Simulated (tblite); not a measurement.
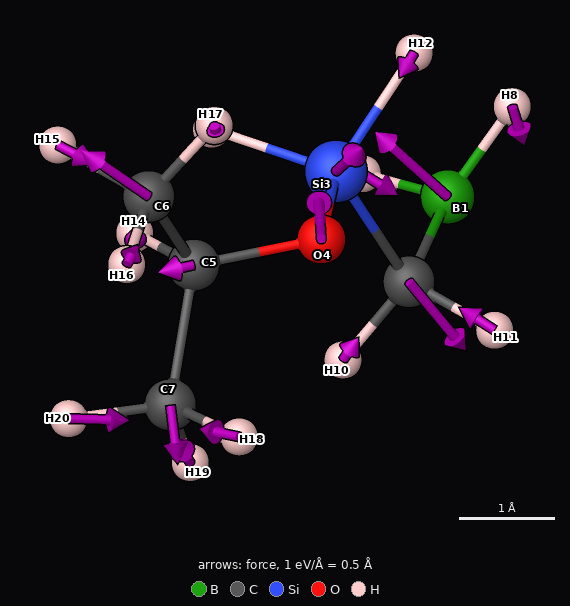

Starting geometry of C4H13BOSi with the computed forces as purple arrows. The picture is a ball-and-stick view, seen from a free direction.

The calculation used GFN2-xTB geometry optimisation, gas phase in tblite 0.8.0. 

### Is this structure relaxed? If not, where do the atoms go?

It isn't relaxed: the largest force vector, on the O atom, is 2.53 eV/Å. The final displacements have little in common with the starting forces (cosine between the two patterns 0.20). Over 141 geometry steps the energy falls by 1.229 eV. The atom that moves furthest after the best rigid fit is an H atom (1.76 Å). Largest moves by element: H 1.76 Å, O 1.12 Å, C 0.46 Å, B 0.45 Å, Si 0.44 Å. Near-neighbour distances that change, for instance: O–Si 1.713 → 1.615 Å, B–C 1.585 → 1.538 Å, C–H 1.125 → 1.086 Å, C–Si 1.868 → 1.906 Å. Bond angles that change, for instance: Si–O–C 110.0° → 130.2°, C–Si–O 112.3° → 101.9°, C–B–H 114.7° → 120.6°. Among other motions, groups turn about O–Si by about 65°, C–C by about 55°, C–O by about 50°. Cost: 1.8 s on 1 thread of Arm Neoverse N1, with other jobs on the host.
